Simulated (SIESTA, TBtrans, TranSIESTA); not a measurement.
# Green-function transport: C3 chain between two Sb chains (relaxed at zero bias, lead layers held), part 4 of 4

How does C3 chain between two Sb chains (relaxed at zero bias, lead layers held) carry current as the voltage rises? The current runs along the third cell vector; the first and last atoms are layers of the leads.

SIESTA 5.4.2, TranSIESTA 5.4.2 and TBtrans 5.4.2; PBEsol, numerical atomic orbitals (SZP), PseudoDojo norm-conserving files converted to PSML; Green functions with half-infinite leads (the session's first sound run).

So far, transmission at the Fermi level: step 5 (transmission at zero bias, case first run) 2.00; step 7 (bias -0.3 V) 2.00; step 9 (bias -0.6 V) 1.98.

**10. Self-consistent junction under bias, bias -0.9 V**

This step: PBEsol, numerical atomic orbitals (SZP), PseudoDojo norm-conserving files converted to PSML; open system by non-equilibrium Green functions (TranSIESTA 5.4.2).

The bias moves on to -0.9 V from the last converged density.

Contents of DEV.fdf:

```
SystemLabel DEV
NumberOfAtoms 13
NumberOfSpecies 2
%block ChemicalSpeciesLabel
  1 51 Sb
  2 6 C
%endblock ChemicalSpeciesLabel
LatticeConstant 1.0 Ang
%block LatticeVectors
  9.000000 0.000000 0.000000
  0.000000 9.000000 0.000000
  0.000000 0.000000 31.260000
%endblock LatticeVectors
AtomicCoordinatesFormat Ang
%block AtomicCoordinatesAndAtomicSpecies
  4.500000 4.500000 1.375000 1
  4.500000 4.500000 4.125000 1
  4.500000 4.500000 6.875000 1
  4.500000 4.500000 9.486083 1
  4.500000 4.500000 12.366490 1
  4.500000 4.500000 14.315277 2
  4.500000 4.500000 15.621592 2
  4.500000 4.500000 16.928646 2
  4.500000 4.500000 18.876703 1
  4.500000 4.500000 21.772519 1
  4.500000 4.500000 24.385000 1
  4.500000 4.500000 27.135000 1
  4.500000 4.500000 29.885000 1
%endblock AtomicCoordinatesAndAtomicSpecies
XC.Functional GGA
XC.Authors PBEsol
PAO.BasisSize SZP
PAO.EnergyShift 0.01 Ry
PAO.SplitNorm 0.15
Mesh.Cutoff 250 Ry
ElectronicTemperature 300 K
Spin non-polarized
MaxSCFIterations 120
SCF.MustConverge true
SCF.DM.Tolerance 0.002
SCF.H.Tolerance 0.03 eV
TS.SCF.DM.Tolerance 0.0001
TS.SCF.H.Tolerance 3.675e-04 Ry
SCF.Mixer.Method Pulay
SCF.Mixer.Weight 0.1
SCF.Mixer.History 4
WriteMullikenPop 1
%block kgrid.MonkhorstPack
  1 0 0 0.0
  0 1 0 0.0
  0 0 5 0.0
%endblock kgrid.MonkhorstPack
%block TS.Elecs
  Left
  Right
%endblock TS.Elecs
%block TS.Elec.Left
  HS ELEC.TSHS
  DM-init bulk
  chemical-potential Left
  semi-inf-direction -A3
  electrode-position 1
  bulk true
  Eta 0.0001 eV
  Out-of-core true
  tbt.Out-of-core false
%endblock TS.Elec.Left
%block TS.Elec.Right
  HS ELEC.TSHS
  DM-init bulk
  chemical-potential Right
  semi-inf-direction +A3
  electrode-position end -1
  bulk true
  Eta 0.0001 eV
  Out-of-core true
  tbt.Out-of-core false
%endblock TS.Elec.Right
%block TS.ChemPots
  Left
  Right
%endblock TS.ChemPots
%block TS.ChemPot.Left
  mu V/2
  contour.eq
    begin
      C-Left
      T-Left
    end
%endblock TS.ChemPot.Left
%block TS.Contour.C-Left
  part circle
  from -50.0 eV + V/2 to -10 kT + V/2
  points 25
  method g-legendre
%endblock TS.Contour.C-Left
%block TS.Contour.T-Left
  part tail
  from prev to inf
  points 10
  method g-fermi
%endblock TS.Contour.T-Left
%block TS.ChemPot.Right
  mu -V/2
  contour.eq
    begin
      C-Right
      T-Right
    end
%endblock TS.ChemPot.Right
%block TS.Contour.C-Right
  part circle
  from -50.0 eV - V/2 to -10 kT - V/2
  points 25
  method g-legendre
%endblock TS.Contour.C-Right
%block TS.Contour.T-Right
  part tail
  from prev to inf
  points 10
  method g-fermi
%endblock TS.Contour.T-Right
TS.Elecs.Neglect.Principal true
TS.Contours.Eq.Pole 2.5 eV
%block TS.Contours.nEq
  neq
%endblock TS.Contours.nEq
%block TS.Contour.nEq.neq
  part line
  from -|V|/2 - 5 kT to |V|/2 + 5 kT
  delta 0.02 eV
  method mid-rule
%endblock TS.Contour.nEq.neq
SaveElectrostaticPotential true
DM.UseSaveDM true
SolutionMethod transiesta
TS.Voltage -0.9 eV
TS.SCF.dQ.Converge false
TS.Contours.nEq.Eta 0.005 eV
```

Started as:

```bash
OMP_NUM_THREADS=1 mpirun -n 2 siesta DEV.fdf > main.scf-0.9.out
```

The log of the run:

```text
[...]
initatomlists: Number of atoms, orbitals, and projectors:     13   167   204
siesta: k-grid: Number of k-points = 3
ts: Voltage                                         =   -0.9000 Volts
Attempting to read DM, EDM from TSDE file... Succeeded...
InitMesh: MESH = 90 x 90 x 300 = 2430000
[...]
iscf     Eharris(eV)        E_KS(eV)     FreeEng(eV)     dDmax    Ef(eV) dHmax(eV)
[...]
ts-scf:    8   -30705.036258   -30705.035605   -30705.035605  0.000303 -4.580451  0.008991
ts-q:    71.003    44.132     0.992    44.132     0.986  0.112E+00
[...]
ts-q:    71.002    44.132     0.992    44.132     0.986  0.112E+00
ts-scf:   11   -30705.042217   -30705.042749   -30705.042749  0.000042 -4.580451  0.001535
[...]
SCF Convergence by DM+H criterion
max |DM_out - DM_in|         :     0.0000416630
max |H_out - H_in|      (eV) :     0.0015350050
     Q(TS) - Q(dev)          :     0.1121334325
SCF cycle converged after 11 iterations
Total charge                  [Q]  :    162.11213
Excess charge                [dQ]  :  1.12133E-01
siesta:         Total =  -25155.780665
siesta:         Fermi =      -4.580451
dhscf: Vacuum level (max, mean) =    0.830871    0.193217 eV
Job completed
```

Run time: 18 s. Hardware: 2 MPI ranks of Arm Neoverse V1, shared host; peak memory 0.69 GiB.

The potential energy less that at 0 V, bias -0.9 V oscillates, so the rows of the table below give means over windows of 2 Å about each position, cut where the curve ends. Its maxima inside the range that stand out by 2 % of the span (Å: eV): 5.6: -0.347, 9.5: -0.176, 12.8: -0.0730, 17.3: 0.0265, 23.1: 0.383. Its minima: 7.7: -0.414, 10.3: -0.257, 13.9: -0.0961, 19.2: -0.0710, 24.9: 0.306.

Electrostatic, mean over the points within 1.5 Å of the atoms' projections. Potential energy less that at 0 V, bias -0.9 V against z; means over each step:

| z (Å) | potential energy less that at 0 V, bias -0.9 V (eV) |
| --- | --- |
| 0 | -0.438 |
| 2 | -0.403 |
| 4 | -0.364 |
| 6 | -0.354 |
| 8 | -0.364 |
| 10 | -0.216 |
| 12 | -0.110 |
| 14 | -0.0722 |
| 16 | -0.0322 |
| 18 | -0.0170 |
| 20 | 0.0137 |
| 22 | 0.258 |
| 24 | 0.340 |
| 26 | 0.322 |
| 28 | 0.369 |
| 30 | 0.421 |

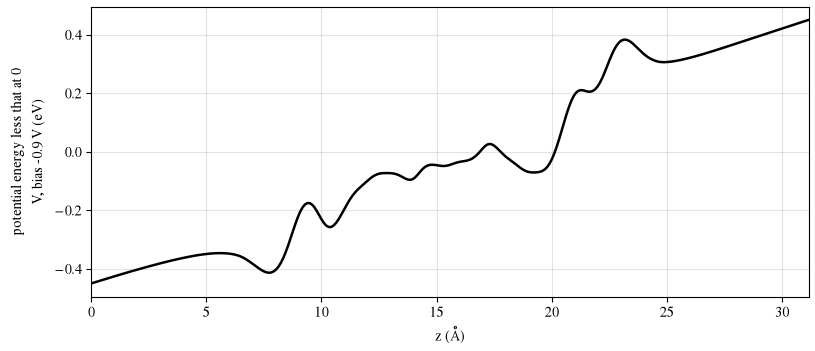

Potential energy less that at 0 V, bias -0.9 V, plotted against z.

The open region is not held to a fixed charge; it ends 0.11 electron over neutrality, which is much: levels can be shifted. Over a third of the bias falls in the electrode layers or within 2 Å of them; a longer scattering region was not tried.

**11. Comparing the runs**

The runs compared:

| bias (V) | excess charge of the open region (e) |
| --- | --- |
| -0.9 | 0.112 |
| -0.6 | 0.119 |
| -0.3 | 0.122 |

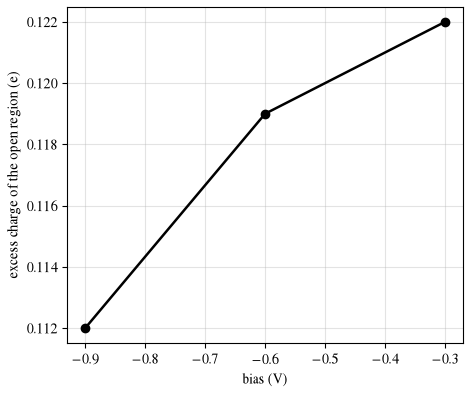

The series as plots.

The potential energy less that at 0 V (-0.9) oscillates, so the rows of the table below give means over windows of 2 Å about each position, cut where the curve ends. Its maxima inside the range that stand out by 2 % of the span (Å: eV): 5.6: -0.347, 9.5: -0.176, 12.8: -0.0730, 17.3: 0.0265, 23.1: 0.383. Its minima: 7.7: -0.414, 10.3: -0.257, 13.9: -0.0961, 19.2: -0.0710, 24.9: 0.306.

The runs together. Table of potential energy less that at 0 V by z; means over each step:

| z (Å) | -0.9 (eV) | -0.6 (eV) | -0.3 (eV) |
| --- | --- | --- | --- |
| 0 | -0.438 | -0.292 | -0.146 |
| 2 | -0.403 | -0.268 | -0.134 |
| 4 | -0.364 | -0.241 | -0.119 |
| 6 | -0.354 | -0.233 | -0.115 |
| 8 | -0.364 | -0.237 | -0.117 |
| 10 | -0.216 | -0.123 | -0.0505 |
| 12 | -0.110 | -0.0637 | -0.0236 |
| 14 | -0.0722 | -0.0437 | -0.0183 |
| 16 | -0.0322 | -0.0164 | -0.00361 |
| 18 | -0.0170 | 6.8e-4 | 0.00760 |
| 20 | 0.0137 | 0.0122 | 0.0126 |
| 22 | 0.258 | 0.159 | 0.0713 |
| 24 | 0.340 | 0.240 | 0.124 |
| 26 | 0.322 | 0.220 | 0.112 |
| 28 | 0.369 | 0.248 | 0.124 |
| 30 | 0.421 | 0.281 | 0.140 |

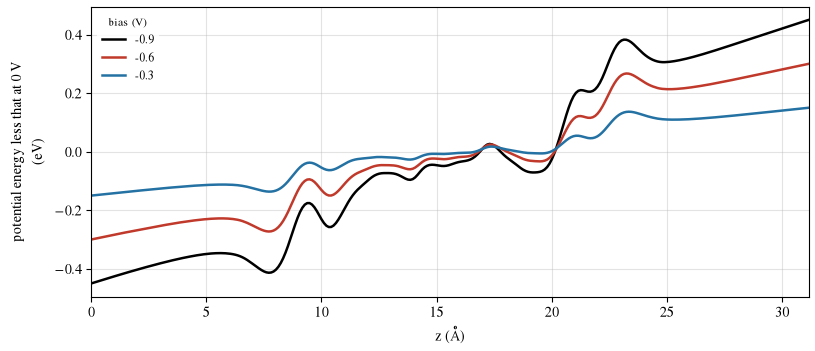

Potential energy less that at 0 V, plotted against z.

**12. Transmission and current under bias, bias -0.9 V**

This step: PBEsol, numerical atomic orbitals (SZP), PseudoDojo norm-conserving files converted to PSML; open system by non-equilibrium Green functions (TBtrans 5.4.2).

Contents of TBT.fdf:

```
TS.Voltage -0.9 eV
%block TBT.k
  1 0 0 0.0
  0 1 0 0.0
  0 0 1 0.0
%endblock TBT.k
%block TBT.Contour.line
  from -2.0125 eV to 2.0125 eV
  delta 0.025 eV
  method mid-rule
%endblock TBT.Contour.line
TBT.T.Bulk true
TBT.DOS.Gf true
TBT.T.Eig 3
TBT.Elecs.Eta 0.0001 eV
TBT.DOS.A true
TBT.Current.Orb true
%include DEV.fdf
```

Started as:

```bash
OMP_NUM_THREADS=1 mpirun -n 2 tbtrans TBT.fdf > main.tbt-0.9.out
```

The log of the run:

```text
[set-up: chosen lines alone; mixer, timer, moment and ruler lines and repeats of a warning are left out throughout]
                           *  WELCOME TO TBtrans  *
reinit: Reading from file TBT.fdf
reinit: System Label: DEV
tbt: Number of transport k-points = 1
tbt: Electronic temperature (reference)             =  300.0000 K
tbt: Voltage                                        =   -0.9000 Volts
tbt:           >> Electrodes <<
tbt: >> Left
tbt:   Chemical shift                               =   -0.450000 eV
tbt:   Electronic temperature                       =  300.000000 K
[...]
tbt:   Electronic temperature                       =  300.000000 K
tbt:   Electrode self-energy imaginary Eta          =  0.1000E-03 eV
ts:              >> TBtrans contour <<
 Left principal cell is perfect!
 Right principal cell is perfect!
Region (7): [A]-device
  [ 4 -- 10 ]
  [ 1 -- 3 ]
  [ 4 -- 5 ]
  [ 11 -- 13 ]
  [ 9 -- 10 ]
Region (3): [TRI] device region
tbt: [memory] sum of electrode and sparse: 531.402 kB
tbt: Estimated file size of DEV.TBT.nc: 3.016 MB
[...]
Currents (ensure entire Fermi function window):
Left -> Right, V [V] / I [A]: -.900000     V / -.614611E-04 A
Left -> Right, V [V] / P [W]: -.900000     V / -.271321E-04 W
```

Wall time 1.6 s (2 MPI ranks); peak memory 0.19 GiB.

One spin; bias -0.9 V. The transmission by energy, zero at the mean Fermi level:

| energy (eV) | transmission |
| --- | --- |
| -2.000 | 0.0101 |
| -1.800 | 0.00993 |
| -1.600 | 0.00977 |
| -1.400 | 0.00933 |
| -1.200 | 0.00951 |
| -1.125 | 1.24 |
| -1.000 | 1.10 |
| -0.800 | 1.03 |
| -0.600 | 1.21 |
| -0.400 | 1.58 |
| -0.200 | 1.94 |
| -0.100 | 2.00 |
| 0.000 | 1.95 |
| 0.200 | 1.71 |
| 0.400 | 1.51 |
| 0.600 | 1.43 |
| 0.800 | 1.48 |
| 1.000 | 1.61 |
| 1.200 | 1.71 |
| 1.225 | 1.71 |
| 1.400 | 1.57 |
| 1.600 | 0.00622 |
| 1.800 | 0.00549 |
| 2.000 | 0.00499 |

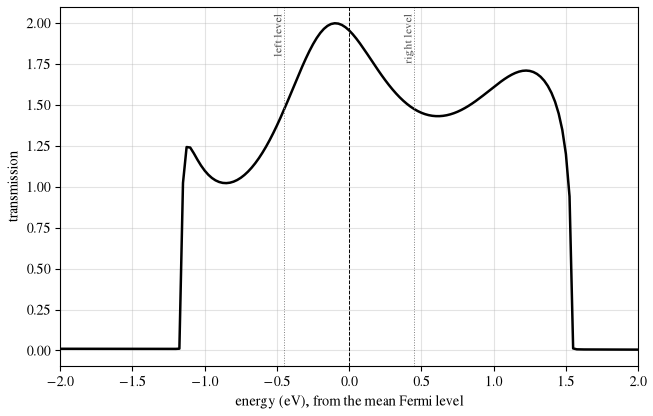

Transmission against energy.

The current is -123 μA for both spins, so I/V is 1.76 G0. TBtrans prints one spin, half of that. By hand: Landauer's sum over the window from -0.45 to 0.45 eV: T at five even points is 1.47, 1.91, 1.95, 1.68, 1.47, Simpson's rule gives a mean of 1.77, and I ≈ 77.48 µS × 1.77 × -0.9 V = -123 μA, with sharp Fermi edges.

**13. Side by side**

The series side by side:

| bias (V) | current (A, both spins) |
| --- | --- |
| -0.9 | -1.23e-4 |
| -0.6 | -8.65e-5 |
| -0.3 | -4.54e-5 |

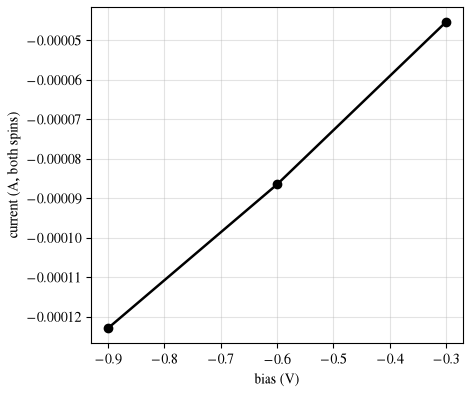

The series as plots.

The runs together. Table of transmission by energy, zero at the mean Fermi level:

| energy (eV) | -0.9 | -0.6 | -0.3 |
| --- | --- | --- | --- |
| -2.0000 | 0.0101 | 0.0103 | 0.0104 |
| -1.7500 | 0.00988 | 0.0100 | 0.0101 |
| -1.5000 | 0.00953 | 0.00977 | 0.0107 |
| -1.2500 | 0.00918 | 0.983 | 0.983 |
| -1.1250 | 1.24 | 0.974 | 0.875 |
| -1.0000 | 1.10 | 0.903 | 0.820 |
| -0.7500 | 1.05 | 0.951 | 0.886 |
| -0.5000 | 1.37 | 1.28 | 1.21 |
| -0.2500 | 1.87 | 1.81 | 1.75 |
| -0.1000 | 2.00 | 1.99 | 1.98 |
| -0.0750 | 2.00 | 2.00 | 1.99 |
| 0.0000 | 1.95 | 1.98 | 2.00 |
| 0.2500 | 1.65 | 1.69 | 1.72 |
| 0.5000 | 1.45 | 1.46 | 1.47 |
| 0.7500 | 1.46 | 1.43 | 1.42 |
| 1.0000 | 1.61 | 1.58 | 1.55 |
| 1.2500 | 1.71 | 1.76 | 1.76 |
| 1.5000 | 1.20 | 1.74 | 1.89 |
| 1.7500 | 0.00558 | 0.00684 | 1.74 |
| 2.0000 | 0.00499 | 0.00526 | 0.00569 |

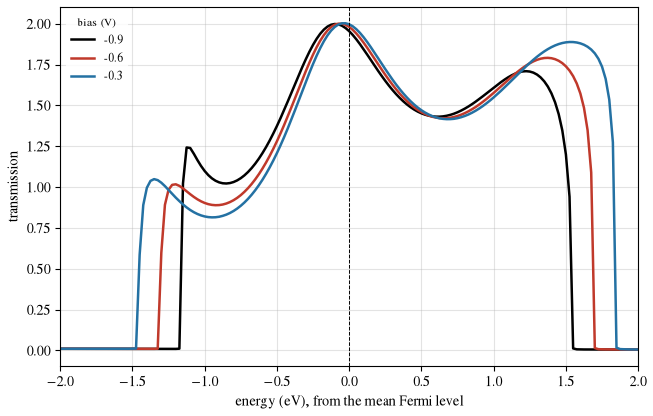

Transmission against energy.

**14. The I-V curve, case first run**

This step: PBEsol, numerical atomic orbitals (SZP), PseudoDojo norm-conserving files converted to PSML; open system by non-equilibrium Green functions (SIESTA post-processed).

The currents of all voltages are gathered, beside the estimate that a fixed zero-bias T(E) would give.

Table of current through one cell, both spins by bias:

| bias (V) | self-consistent (μA) | from the zero-bias transmission (μA) |
| --- | --- | --- |
| 0.000 | 0 | 0 |
| -0.300 | -45.4 | -45.4 |
| -0.600 | -86.5 | -86.6 |
| -0.900 | -123 | -122 |

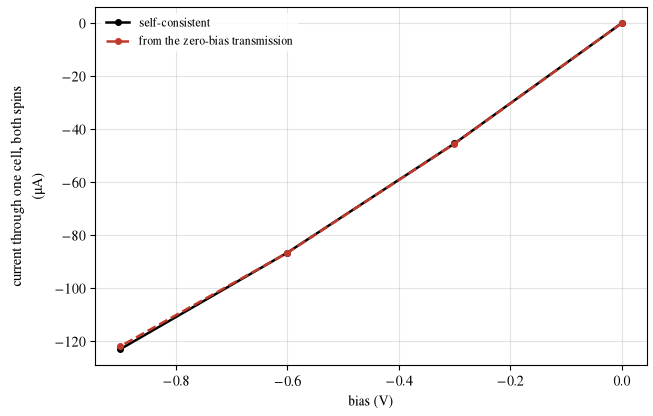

Current through one cell, both spins, plotted against bias.

**15. The junction at zero bias: temperature = 100**

This step: PBEsol, numerical atomic orbitals (SZP), PseudoDojo norm-conserving files converted to PSML; open system by non-equilibrium Green functions (TranSIESTA 5.4.2).

Changed here: temperature 100 K. The electronic temperature smooths the filling and the contour's poles. The electrode was run again at this level first.

Edit DEV.fdf of step 10 so:

```diff
@@ -35,5 +35,5 @@
 Mesh.Cutoff 250 Ry
-ElectronicTemperature 300 K
+ElectronicTemperature 100 K
 Spin non-polarized
-MaxSCFIterations 120
+MaxSCFIterations 200
 SCF.MustConverge true
@@ -42,6 +42,6 @@
 TS.SCF.DM.Tolerance 0.0001
-TS.SCF.H.Tolerance 3.675e-04 Ry
+TS.SCF.H.Tolerance 2.205e-04 Ry
 SCF.Mixer.Method Pulay
 SCF.Mixer.Weight 0.1
-SCF.Mixer.History 4
+SCF.Mixer.History 10
 WriteMullikenPop 1
@@ -136,3 +136,3 @@
 SolutionMethod transiesta
-TS.Voltage -0.9 eV
+TS.Voltage 0 eV
 TS.SCF.dQ.Converge false
```

Started as:

```bash
OMP_NUM_THREADS=1 mpirun -n 2 siesta DEV.fdf > main.v0.scf0.out
```

The log of the run:

```text
[...]
initatomlists: Number of atoms, orbitals, and projectors:     13   167   204
siesta: k-grid: Number of k-points = 3
ts: Voltage                                         =    0.0000 Volts
Attempting to read DM, EDM from TSDE file... Failed...
Attempting to read DM from file... Failed...
InitMesh: MESH = 90 x 90 x 300 = 2430000
[...]
iscf     Eharris(eV)        E_KS(eV)     FreeEng(eV)     dDmax    Ef(eV) dHmax(eV)
[...]
ts-scf:   10   -30705.321678   -30705.387597   -30705.387597  0.001355 -4.580233  0.028916
[...]
ts-q:    71.000    44.131     0.996    44.131     0.998  0.125E+00
ts-scf:   13   -30705.416980   -30705.421790   -30705.421790  0.000063 -4.580233  0.000301
[...]
SCF Convergence by DM+H criterion
max |DM_out - DM_in|         :     0.0000628815
max |H_out - H_in|      (eV) :     0.0003012908
     Q(TS) - Q(dev)          :     0.1247058164
SCF cycle converged after 13 iterations
Total charge                  [Q]  :    162.12471
Excess charge                [dQ]  :  1.24706E-01
siesta:         Total =  -25156.306517
siesta:         Fermi =      -4.580233
dhscf: Vacuum level (max, mean) =    0.867968    0.215652 eV
Job completed
```

Wall time 33 s (2 MPI ranks); peak memory 0.7 GiB.

This step gave:

```yaml
excess_charge_of_the_open_region: 0.125 e
```

The open region is not held to a fixed charge; it ends 0.12 electron over neutrality, which is much: levels can be shifted. The largest force on an atom between the electrode layers and over 3 Å from them is 1.1 eV/Å.

**16. T(E) at 0 V: temperature = 100**

This step: PBEsol, numerical atomic orbitals (SZP), PseudoDojo norm-conserving files converted to PSML; open system by non-equilibrium Green functions (TBtrans 5.4.2).

Edit TBT.fdf of step 12 so:

```diff
@@ -1,2 +1,2 @@
-TS.Voltage -0.9 eV
+TS.Voltage 0 eV
 %block TBT.k
```

Started as:

```bash
OMP_NUM_THREADS=1 mpirun -n 2 tbtrans TBT.fdf > main.v0.tbt0.out
```

The log of the run:

```text
[set-up: chosen lines alone; mixer, timer, moment and ruler lines and repeats of a warning are left out throughout]
                           *  WELCOME TO TBtrans  *
reinit: Reading from file TBT.fdf
reinit: System Label: DEV
tbt: Number of transport k-points = 1
tbt: Electronic temperature (reference)             =  100.0000 K
tbt: No applied bias
tbt:           >> Electrodes <<
tbt: >> Left
tbt:   Chemical shift                               =    0.000000 eV
tbt:   Electronic temperature                       =  100.000000 K
[...]
tbt:   Electronic temperature                       =  100.000000 K
tbt:   Electrode self-energy imaginary Eta          =  0.1000E-03 eV
ts:              >> TBtrans contour <<
 Left principal cell is perfect!
 Right principal cell is perfect!
Region (7): [A]-device
  [ 4 -- 10 ]
  [ 1 -- 3 ]
  [ 4 -- 5 ]
  [ 11 -- 13 ]
  [ 9 -- 10 ]
Region (3): [TRI] device region
tbt: [memory] sum of electrode and sparse: 531.402 kB
tbt: Estimated file size of DEV.TBT.nc: 3.016 MB
[...]
Currents (ensure entire Fermi function window):
Left -> Right, V [V] / I [A]:  0.00000     V /  0.00000     A
Left -> Right, V [V] / P [W]:  0.00000     V /  0.00000     W
```

The job ended after 1.6 s (2 MPI ranks; peak memory 0.19 GiB).

Numbers from this step:

| Property | Result |
| --- | --- |
| transmission at the Fermi level | 2.003 |

One spin. The transmission by energy, zero at the Fermi level:

| energy (eV) | transmission |
| --- | --- |
| -2.000 | 0.0105 |
| -1.800 | 0.0102 |
| -1.600 | 0.0187 |
| -1.475 | 1.25 |
| -1.400 | 1.19 |
| -1.200 | 0.927 |
| -1.000 | 0.803 |
| -0.800 | 0.833 |
| -0.600 | 1.02 |
| -0.400 | 1.38 |
| -0.200 | 1.82 |
| -0.025 | 2.01 |
| 0.000 | 2.00 |
| 0.200 | 1.81 |
| 0.400 | 1.56 |
| 0.600 | 1.43 |
| 0.800 | 1.42 |
| 1.000 | 1.53 |
| 1.200 | 1.70 |
| 1.400 | 1.87 |
| 1.600 | 1.95 |
| 1.675 | 1.96 |
| 1.800 | 1.92 |
| 2.000 | 0.274 |

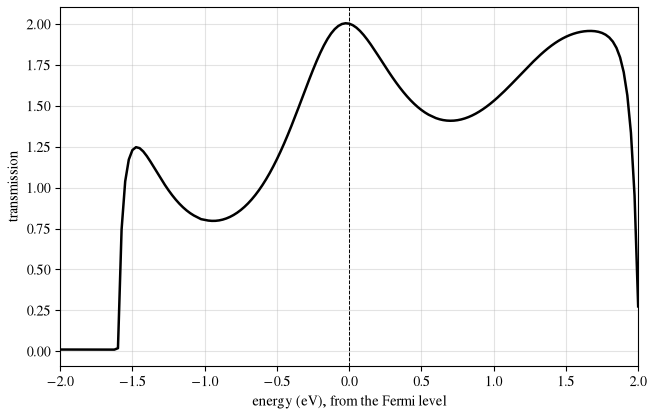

Transmission, plotted against energy.

The largest eigenchannels at the Fermi level pass 1.00 and 1.00.

**17. Current against voltage, case temperature 100 K**

This step: PBEsol, numerical atomic orbitals (SZP), PseudoDojo norm-conserving files converted to PSML; open system by non-equilibrium Green functions (SIESTA post-processed).

Table of current through one cell, both spins by bias:

| bias (V) | self-consistent (μA) | from the zero-bias transmission (μA) |
| --- | --- | --- |
| 0.000 | 0 | 0 |
| -0.300 | -45.5 | -45.6 |
| -0.600 | -86.7 | -86.8 |

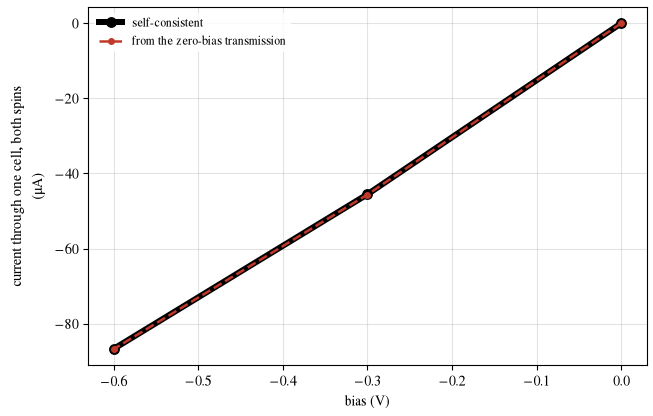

Current through one cell, both spins, plotted against bias.

**18. Summary of results**

```yaml
conductance_first_run: 1.99 G₀
largest_force_component_left_on_a_free_atom_in_the_relaxation_shown_at_its_settings: 0.0121 eV/Å
current_at_minus_0p9_v_first_run: -123 μA
current_at_minus_0p6_v_temperature_100_k: -86.7 μA
```

In words: The junction conducts 1.99 G0 at zero bias and carries -123 μA at -0.9 V. In the case first run the junction passes 66 % of what the lead's channels allow. At -0.9 V the self-consistent current is 1.0 times what the zero-bias transmission gives. The open region's charge is off by over 0.1 electron in 5 of the runs shown, so levels there can be shifted. The leads are evenly spaced chains of single atoms, an idealisation: real ones can dimerise or buckle, and some carry moments. Of the session's 19 records, 5 are not shown: repeated electrode runs and relaxations, cycles of the same form as earlier ones, some side tests of settings, or summaries that rest on unsound runs.

[Logs are printed without paths, hosts, clocks, repeated set-up lines and the standing remarks that a program may print on its own settings, such as how far it seeks lower states.]

[Hosts, paths, dates, database ids (printed as entryN), source tags and the programs' standing remarks are cut or masked in the printed files.]

[The hand estimate by Mott's formula is printed only where it lies within 25 % of the full integral.]
